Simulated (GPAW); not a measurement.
# Polarising 1T-NiS2 monolayer with a field along the normal

The dipole of the cell at several fields, atoms fixed. What does the strongest field give, and what length does the slope stand for?

Set-up. GPAW 26.7.0, plane waves (400 eV), PAW setups, PBE, 9×9 mesh, a dipole layer in the vacuum; geometry relaxed without an applied field with GPAW. The cell's area is 9.74 Å², and e/ε0 = 180.95 V Å.

What came out, but for one run:

```
field (V/Å)  dipole (e Å)
       −0.2       −0.0481
       −0.1       −0.0241
      −0.05       −0.0120
       0.05        0.0120
        0.1        0.0241
        0.2        0.0481
        0.3             ?
```

To predict: What is the dipole at 0.3 V/Å?

Worked answer. A line through the 6 points has the slope α = 0.241 e Å per V/Å and the intercept p₀ = −0.0000 e Å (r.m.s. residual 3.1e−05). At 0.3 V/Å it gives p = −0.0000 + 0.241 × 0.3 = 0.0722 e Å; the run gives 0.0722 e Å, so the response stays linear to 0.1 % of the induced part. Dividing by ε0 and the area: α/(ε0 A) = 0.241 × 180.95 / 9.74 = 4.47 Å, against 2.35 Å between the outer nuclei.

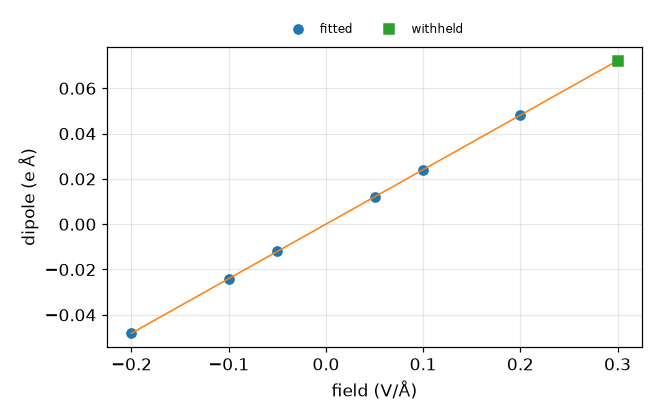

The line and the withheld run.

Caveats: This is the electronic response alone; ions that move would add to it in polar layers. No run was spin-polarised, so magnetic states weren't tested.

Wall times in the study that this comes from, which may hold more runs than are used here (GPAW, PBE, NiS2, 3 atoms, k-mesh 9×9), all on 1 thread of Arm Neoverse V2, shared host:

| run | cutoff | runs | wall time |
| --- | --- | --- | --- |
| relaxation | 600 eV | 1 | 3.8 min |
| whole script | 400 eV | 8 | 18 to 74 s each |

[Logs are printed without paths, hosts, clocks, repeated set-up lines and the standing remarks that a program may print on its own settings, such as how far it seeks lower states.]
